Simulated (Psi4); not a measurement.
# PH (SMILES [PH]): a chain of runs, part 2 of 2

Psi4 1.11. The steps go on from the part before.

## (4) The doublet cation: a geometry optimisation at UB3LYP-D4/6-311G(d,p) (density fitting) (run 3)

job.in reads:

```
memory 1600 mb

molecule system {
  1 2
  P      0.000000     0.000000    -0.001085
  H      0.000000     0.000000     1.432421
  symmetry c1
}

set {
  reference uks
}

optimize('b3lyp-d4/6-311G**')
```

Launch:

```bash
$ psi4 -n 1 job.in job.out
```

job.out:

```text
Psi4 1.11 release

gradient() will perform analytic gradient computation.

   => Loading Basis Set <=

    Name: 6-311G**
    Role: ORBITAL
    Keyword: BASIS

   => B3LYP-D4(BJ,EEQ)ATM: Empirical Dispersion <=

        a1 =       0.408680
        a2 =       4.538071
       alp =      16.000000
        s6 =       1.000000
        s8 =       2.029294
        s9 =       1.000000
        ga =       3.000000
        gc =       2.000000
        wf =       6.000000

         ---------------------------------------------------------
                                   SCF
                              UKS Reference
                        1 Threads,   1525 MiB Core
         ---------------------------------------------------------

  ==> Geometry <==

    Molecular point group: c1
    Full point group: C_inf_v

    Geometry (in Angstrom), charge = 1, multiplicity = 2:

       Center              X                  Y                   Z               Mass
    ------------   -----------------  -----------------  -----------------  -----------------
         P            0.000000000000     0.000000000000    -0.045173594083    30.973761998420
         H            0.000000000000     0.000000000000     1.388332405917     1.007825032230

  Running in c1 symmetry.

  Rotational constants: A = ************  B =      8.40463  C =      8.40463 [cm^-1]
  Rotational constants: A = ************  B = 251964.34114  C = 251964.34114 [MHz]
  Nuclear repulsion =    5.537233998357872

  Charge       = 1
  Multiplicity = 2
  Electrons    = 15
  Nalpha       = 8
  Nbeta        = 7

  ==> Algorithm <==

  SCF Algorithm Type is DF.
  DIIS enabled.
  MOM disabled.
  Fractional occupation disabled.
  Guess Type is SAD.
  Energy threshold   = 1.00e-08
  Density threshold  = 1.00e-08
  Integral threshold = 1.00e-12

  ==> Primary Basis <==

  Basis Set: 6-311G**
    Blend: 6-311G**
    Number of shells: 16
    Number of basis functions: 32
    Number of Cartesian functions: 33
    Spherical Harmonics?: true
    Max angular momentum: 2

  ==> DFT Potential <==

   => LibXC <=

    Version 7.1.2

   => Composite Functional: B3LYP-D4BJEEQATM <=

    B3LYP-d4bjeeqatm Hyb-GGA Exchange-Correlation Functional

    Deriv               =              1
    GGA                 =           TRUE
    Meta                =          FALSE

    Exchange Hybrid     =           TRUE
    MP2 Hybrid          =          FALSE

   => Exchange Functionals <=

    0.0800   Slater exchange
    0.7200         Becke 88

   => Exact (HF) Exchange <=

    0.2000               HF

   => Correlation Functionals <=

    0.1900   Vosko, Wilk & Nusair (VWN5_RPA)
    0.8100   Lee, Yang & Parr

   => LibXC Density Thresholds  <==

    XC_HYB_GGA_XC_B3LYP:  1.00E-15

   => Molecular Quadrature <=

    Radial Scheme          =       TREUTLER
    Pruning Scheme         =           NONE
    Nuclear Scheme         =       TREUTLER

    Blocking Scheme        =         OCTREE
    BS radius alpha        =              1
    Pruning alpha          =              1
    Radial Points          =             75
    Spherical Points       =            302
    Total Points           =          43505
    Total Blocks           =            389
    Max Points             =            255
    Max Functions          =             32
    Weights Tolerance      =       1.00E-15

   => Loading Basis Set <=

    Name: (6-311G** AUX)
    Role: JKFIT
    Keyword: DF_BASIS_SCF

  ==> Integral Setup <==

  DFHelper Memory: AOs need 0.002 GiB; user supplied 1.083 GiB.
  SCF_SUBTYPE=INCORE selected. In-core MEM_DF algorithm will be used.
  Using in-core AOs.

  ==> MemDFJK: Density-Fitted J/K Matrices <==

    J tasked:                   Yes
    K tasked:                   Yes
    wK tasked:                   No
    Memory [MiB]:              1109
    Algorithm:                 Core
    Schwarz Cutoff:           1E-12
    Mask sparsity (%):       0.0000
    Fitting Condition:        1E-10

   => Auxiliary Basis Set <=

  Basis Set: (6-311G** AUX)
    Blend: CC-PVTZ-JKFIT
    Number of shells: 47
    Number of basis functions: 151
    Number of Cartesian functions: 180
    Spherical Harmonics?: true
    Max angular momentum: 4

  Cached 100.0% of DFT collocation blocks in 0.034 [GiB].

  Minimum eigenvalue in the overlap matrix is 2.8605140696E-02.
  Reciprocal condition number of the overlap matrix is 7.6006686976E-03.
    Using symmetric orthogonalization.

  ==> Pre-Iterations <==

  SCF Guess: Superposition of Atomic Densities via on-the-fly atomic UHF (no occupation information).

   -------------------------
    Irrep   Nso     Nmo
   -------------------------
     A         32      32
   -------------------------
    Total      32      32
   -------------------------

  ==> Iterations <==

                           Total Energy        Delta E     RMS |[F,P]|

   @DF-UKS iter SAD:  -341.53025408360452   -3.41530e+02   0.00000e+00
   @DF-UKS iter   1:  -341.51915974385543    1.10943e-02   8.40605e-03 ADIIS/DIIS
   @DF-UKS iter   2:  -341.52876446379526   -9.60472e-03   2.88917e-03 ADIIS/DIIS
   @DF-UKS iter   3:  -341.52968402521645   -9.19561e-04   1.65200e-04 ADIIS/DIIS
   @DF-UKS iter   4:  -341.52970532517838   -2.13000e-05   9.05763e-05 DIIS
   @DF-UKS iter   5:  -341.52971170112795   -6.37595e-06   1.17691e-05 DIIS
   @DF-UKS iter   6:  -341.52971182755226   -1.26424e-07   4.01752e-06 DIIS
   @DF-UKS iter   7:  -341.52971183802850   -1.04762e-08   8.12968e-07 DIIS
   @DF-UKS iter   8:  -341.52971183936768   -1.33917e-09   1.53773e-07 DIIS
   @DF-UKS iter   9:  -341.52971183943447   -6.67910e-11   2.15117e-08 DIIS
   @DF-UKS iter  10:  -341.52971183943600   -1.53477e-12   1.47843e-09 DIIS
  Energy and wave function converged.
[... 8 lines left out ...]
   @Spin Contamination Metric:   3.057794102E-03
   @S^2 Expected:                7.500000000E-01
   @S^2 Observed:                7.530577941E-01
   @S   Expected:                5.000000000E-01
   @S   Observed:                5.000000000E-01
[... 33 lines left out ...]
    Final Occupation by Irrep:
[... 6 lines left out ...]
  @DF-UKS Final Energy:  -341.52971183943600
[... 3 lines left out ...]
    Nuclear Repulsion Energy =              5.5372339983578724
    One-Electron Energy =                -477.5187865472237263
    Two-Electron Energy =                 149.2034148386368031
    DFT Exchange-Correlation Energy =     -18.7513867963152485
    Empirical Dispersion Energy =          -0.0001873328916479
    VV10 Nonlocal Energy =                  0.0000000000000000
    Total Energy =                       -341.5297118394360041
[... 23 lines left out ...]
 Dipole X            :          0.0000000            0.0000000            0.0000000
 Dipole Y            :         -0.0000000            0.0000000           -0.0000000
 Dipole Z            :         -0.9746232            1.3430822            0.3684591
[... 105 lines left out ...]
    Weights Tolerance      =       1.00E-15
[... 33 lines left out ...]
	                                 ==> Convergence Check <==
[... 1 line left out ...]
	Measures of convergence in internal coordinates in au.
[... 4 lines left out ...]
	   Step    Total Energy     Delta E     Max Force     RMS Force      Max Disp      RMS Disp   ~
[... 1 line left out ...]
	  Convergence Criteria     1.00e-06 *    3.00e-04 *             o    1.20e-03 *             o~
[... 140 lines left out ...]
    Weights Tolerance      =       1.00E-15
[... 62 lines left out ...]
                           Total Energy        Delta E     RMS |[F,P]|
[... 1 line left out ...]
   @DF-UKS iter   0:  -341.52917317925051   -3.41529e+02   7.19716e-05
   @DF-UKS iter   1:  -341.52971252653180   -5.39347e-04   9.01479e-06 DIIS
   @DF-UKS iter   2:  -341.52971257581339   -4.92816e-08   4.76358e-06 DIIS
   @DF-UKS iter   3:  -341.52971259418905   -1.83757e-08   5.26219e-07 DIIS
   @DF-UKS iter   4:  -341.52971259436595   -1.76897e-10   1.13846e-07 DIIS
   @DF-UKS iter   5:  -341.52971259436839   -2.44427e-12   1.71258e-08 DIIS
   @DF-UKS iter   6:  -341.52971259436913   -7.38964e-13   4.83868e-09 DIIS
  Energy and wave function converged.
[... 8 lines left out ...]
   @Spin Contamination Metric:   3.058901567E-03
   @S^2 Expected:                7.500000000E-01
   @S^2 Observed:                7.530589016E-01
   @S   Expected:                5.000000000E-01
   @S   Observed:                5.000000000E-01
[... 33 lines left out ...]
    Final Occupation by Irrep:
              A
    DOCC [     7 ]
    SOCC [     1 ]
    NA   [     8 ]
    NB   [     7 ]

  @DF-UKS Final Energy:  -341.52971259436913

   => Energetics <=

    Nuclear Repulsion Energy =              5.5315388737097830
    One-Electron Energy =                -477.5079715600631403
    Two-Electron Energy =                 149.1979748694141108
    DFT Exchange-Correlation Energy =     -18.7510674462956324
    Empirical Dispersion Energy =          -0.0001873311343202
    VV10 Nonlocal Energy =                  0.0000000000000000
    Total Energy =                       -341.5297125943691867

  UHF NO Occupations:
  HONO-2 :    6  A 1.9998564
  HONO-1 :    7  A 1.9986138
  HONO-0 :    8  A 1.0000000
  LUNO+0 :    9  A 0.0013862
  LUNO+1 :   10  A 0.0001436
  LUNO+2 :   11  A 0.0000005
  LUNO+3 :   12  A 0.0000001

Computation Completed

Properties will be evaluated at   0.000000,   0.000000,   0.000000 [a0]

Properties computed using the SCF density matrix

 Multipole Moments:

 ------------------------------------------------------------------------------------
     Multipole            Electronic (a.u.)      Nuclear  (a.u.)        Total (a.u.)
 ------------------------------------------------------------------------------------

 L = 1.  Multiply by 2.5417464519 to convert [e a0] to [Debye]
 Dipole X            :         -0.0000000            0.0000000           -0.0000000
 Dipole Y            :         -0.0000000            0.0000000           -0.0000000
 Dipole Z            :         -0.9760174            1.3444650            0.3684476
 Magnitude           :                                                    0.3684476

 ------------------------------------------------------------------------------------

	total time  =          0 seconds =       0.00 minutes

         ------------------------------------------------------------
                                   SCF GRAD
         ------------------------------------------------------------

  ==> Geometry <==

    Molecular point group: c1
    Full point group: C_inf_v

    Geometry (in Angstrom), charge = 1, multiplicity = 2:

       Center              X                  Y                   Z               Mass
    ------------   -----------------  -----------------  -----------------  -----------------
         P            0.000000000000     0.000000000000    -0.045220103609    30.973761998420
         H            0.000000000000     0.000000000000     1.389761795873     1.007825032230

  Nuclear repulsion =    5.531538873709783

  ==> Basis Set <==

  Basis Set: 6-311G**
    Blend: 6-311G**
    Number of shells: 16
    Number of basis functions: 32
    Number of Cartesian functions: 33
    Spherical Harmonics?: true
    Max angular momentum: 2

  ==> DFJKGrad: Density-Fitted SCF Gradients <==

    Gradient:                    1
    J tasked:                  Yes
    K tasked:                  Yes
    wK tasked:                  No
    Integrals threads:           1
    Memory [MiB]:             1144
    Schwarz Cutoff:          1E-12
    Fitting Condition:       1E-10

   => Auxiliary Basis Set <=

  Basis Set: (6-311G** AUX)
    Blend: CC-PVTZ-JKFIT
    Number of shells: 47
    Number of basis functions: 151
    Number of Cartesian functions: 180
    Spherical Harmonics?: true
    Max angular momentum: 4

  ==> DFT Potential <==

   => LibXC <=

    Version 7.1.2

   => Composite Functional: B3LYP-D4BJEEQATM <=

    B3LYP-d4bjeeqatm Hyb-GGA Exchange-Correlation Functional

    Deriv               =              1
    GGA                 =           TRUE
    Meta                =          FALSE

    Exchange Hybrid     =           TRUE
    MP2 Hybrid          =          FALSE

   => Exchange Functionals <=

    0.0800   Slater exchange
    0.7200         Becke 88

   => Exact (HF) Exchange <=

    0.2000               HF

   => Correlation Functionals <=

    0.1900   Vosko, Wilk & Nusair (VWN5_RPA)
    0.8100   Lee, Yang & Parr

   => LibXC Density Thresholds  <==

    XC_HYB_GGA_XC_B3LYP:  1.00E-15

   => Molecular Quadrature <=

    Radial Scheme          =       TREUTLER
    Pruning Scheme         =           NONE
    Nuclear Scheme         =       TREUTLER

    Blocking Scheme        =         OCTREE
    BS radius alpha        =              1
    Pruning alpha          =              1
    Radial Points          =             75
    Spherical Points       =            302
    Total Points           =          43509
    Total Blocks           =            389
    Max Points             =            255
    Max Functions          =             32
    Weights Tolerance      =       1.00E-15

  -Total Gradient:
     Atom            X                  Y                   Z
    ------   -----------------  -----------------  -----------------
       1       -0.000000000000    -0.000000000000    -0.000018996546
       2        0.000000000000     0.000000000000     0.000018840743

	total time  =          0 seconds =       0.00 minutes

    			-----------------------------------------

    			 OPTKING 3.0: for geometry optimizations

    			        with contributions from

    			-----------------------------------------

	                            ===> Fragment 1 <==

	 Z (Atomic Numbers)          Masses                          Geom
	      15.000000            30.973762          0.00000000  0.00000000 -0.08545361
	       1.000000             1.007825          0.00000000  0.00000000  2.62626917

	 - Coordinate -           - BOHR/RAD -       - ANG/DEG -
	 R(1,2)           =         2.711723           1.434982

	        --- Internal Coordinate Step in ANG or DEG, aJ/ANG or AJ/DEG ---
	-------------------------------------------------------------------------------
	           Coordinate      Previous         Force          Change          New
	           ----------      --------        ------          ------        ------
	               R(1,2)       1.43498       -0.00016       -0.00005       1.43493
	-------------------------------------------------------------------------------

	                                 ==> Convergence Check <==

	Measures of convergence in internal coordinates in au.

	Criteria marked as inactive (o), active & met (*), and active & unmet ( ).

	----------------------------------------------------------------------------------------------
	   Step    Total Energy     Delta E     Max Force     RMS Force      Max Disp      RMS Disp
	----------------------------------------------------------------------------------------------
	  Convergence Criteria     1.00e-06 *    3.00e-04 *             o    1.20e-03 *             o
	----------------------------------------------------------------------------------------------
	     2    -341.52971259   -7.55e-07 *    1.89e-05 *    1.89e-05 o    9.08e-05 *    9.08e-05 o  ~
	----------------------------------------------------------------------------------------------

Next Geometry in Ang
	Fragment 1 (Ang)

	    P   0.0000000000   0.0000000000  -0.0451960810
	    H   0.0000000000   0.0000000000   1.3897377733

    Final optimized geometry and variables:
    Molecular point group: c1
    Full point group: C_inf_v

    Geometry (in Angstrom), charge = 1, multiplicity = 2:

    P            0.000000000000     0.000000000000    -0.045220103609
    H            0.000000000000     0.000000000000     1.389761795873

    Psi4 run time: 0:00:03.34
```

On the terminal:

```text
Optimizer: Optimization complete!
```

It took 4.2 s on 1 thread of Intel Xeon 6975P-C (Granite Rapids), shared host; peak memory 0.26 GiB.

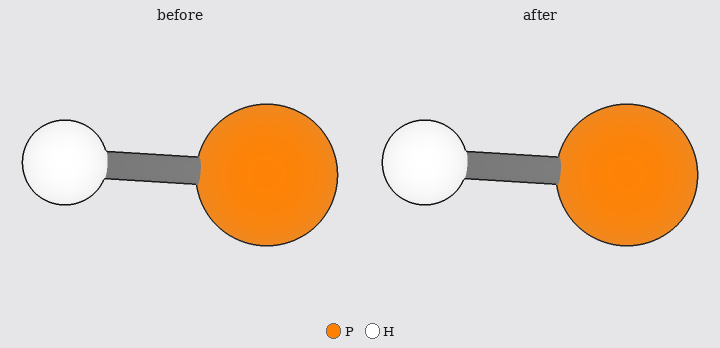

Before and after, at one scale.

After the run. Bond lengths: P1–H2 1.435 Å.

## (5) The energy at UB3LYP-D4/6-311G(d,p) (density fitting) (run 4)

hp.py reads:

```python
import psi4

psi4.set_memory(1600000000)
psi4.set_num_threads(1)
psi4.core.set_output_file('psi4.out', False)

mol = psi4.geometry("""
0 3
P      0.000000     0.000000    -0.001132
H      0.000000     0.000000     1.433850
""")

psi4.set_options(dict(basis='6-311G**', reference='uks'))

e = psi4.energy('b3lyp-d4')
print(f'total energy {e:.8f} hartree = {e * 27.211386:.5f} eV')
```

Launch:

```bash
$ python hp.py
```

psi4.out (excerpt; [...] marks lines left out):

```text
[...]
  Running in c2v symmetry.
[...]
  Nuclear repulsion =    5.531538486231883
[...]
  Multiplicity = 3
[...]
  Nalpha       = 9
  Nbeta        = 7
[...]
    Number of basis functions: 32
[...]
   @DF-UKS iter   1:  -341.87693030468910   -3.46860e-01   1.83716e-02 ADIIS/DIIS
[...]
   @DF-UKS iter   8:  -341.90391117617293   -1.44883e-09   4.24231e-07 DIIS
[...]
   @S^2 Observed:                2.004815235E+00
[...]
    Orbital Energies [Eh]
    ---------------------
    Alpha Occupied:
       1A1   -77.080499     2A1    -6.574254     1B2    -4.739076
       1B1    -4.739076     3A1    -4.730823     4A1    -0.627520
       5A1    -0.353186     2B1    -0.259079     2B2    -0.259079
    Alpha Virtual:
       6A1     0.021753     7A1     0.139141     3B2     0.160949
       3B1     0.160949     8A1     0.232076     9A1     0.459013
       4B1     0.598053     4B2     0.598053     1A2     0.622677
      10A1     0.622677    11A1     0.815888     5B2     1.364429
       5B1     1.364429    12A1     1.435702     6B2     1.473581
       6B1     1.473581    13A1     1.974440    14A1     2.417165
[...]
  @DF-UKS Final Energy:  -341.90391117617293
   => Energetics <=
    Nuclear Repulsion Energy =              5.5315384862318835
    One-Electron Energy =                -483.2906146666534255
    Two-Electron Energy =                 154.8418787492086324
    DFT Exchange-Correlation Energy =     -18.9863130713096666
    Empirical Dispersion Energy =          -0.0004006736503687
    VV10 Nonlocal Energy =                  0.0000000000000000
    Total Energy =                       -341.9039111761729259
[...]
 Multipole Moments:
 ------------------------------------------------------------------------------------
     Multipole            Electronic (a.u.)      Nuclear  (a.u.)        Total (a.u.)
 ------------------------------------------------------------------------------------
 L = 1.  Multiply by 2.5417464519 to convert [e a0] to [Debye]
 Dipole X            :          0.0000000            0.0000000            0.0000000
 Dipole Y            :          0.0000000            0.0000000            0.0000000
 Dipole Z            :         -1.1231997            1.3444651            0.2212654
 Magnitude           :                                                    0.2212654
[...]
```

On the terminal:

```text
total energy -341.90391118 hartree = -9303.67930 eV
```

Wall time 3 s (1 thread of Intel Xeon 6975P-C (Granite Rapids), shared host); peak memory 0.23 GiB.

## (6) Outcome

The summary covers parts 1 to 2.

```
                                                               quantity          value
                     run 1, UB3LYP-D4/6-311G**: total energy at the end  -341.90391 Eh
                               run 1, UB3LYP-D4/6-311G**: dipole moment         0.56 D
          run 1, UB3LYP-D4/6-311G**: HOMO energy (highest over α and β)       -7.05 eV
           run 1, UB3LYP-D4/6-311G**: LUMO energy (lowest over α and β)       -3.45 eV
                                 run 1, UB3LYP-D4/6-311G**: bond length        1.434 Å
                           run 1, UB3LYP-D4/6-311G**: dispersion energy   -1.05 kJ/mol
                                        run 1, UB3LYP-D4/6-311G**: ⟨S²⟩          2.005
                                    doublet cation, run 2: total energy  -341.52971 Eh
              doublet cation, run 2: HOMO energy (highest over α and β)      -15.54 eV
               doublet cation, run 2: LUMO energy (lowest over α and β)      -13.30 eV
                               doublet cation, run 2: dispersion energy   -0.49 kJ/mol
                                            doublet cation, run 2: ⟨S²⟩          0.753
                         doublet cation, run 3: total energy at the end  -341.52971 Eh
              doublet cation, run 3: HOMO energy (highest over α and β)      -15.54 eV
               doublet cation, run 3: LUMO energy (lowest over α and β)      -13.30 eV
                                     doublet cation, run 3: bond length        1.435 Å
                               doublet cation, run 3: dispersion energy   -0.49 kJ/mol
                                            doublet cation, run 3: ⟨S²⟩          0.753
adiabatic ionisation energy (to the doublet cation, no zero-point term)      10.182 eV
```

The adiabatic ionisation energy (to the doublet cation, no zero-point term) is 10.18 eV (235 kcal/mol). The optimisation (run 1, UB3LYP-D4/6-311G**) took 2 steps and changed the energy by -0.013 eV. The optimisation (doublet cation, run 3) took 2 steps and changed the energy by -0.000 eV.
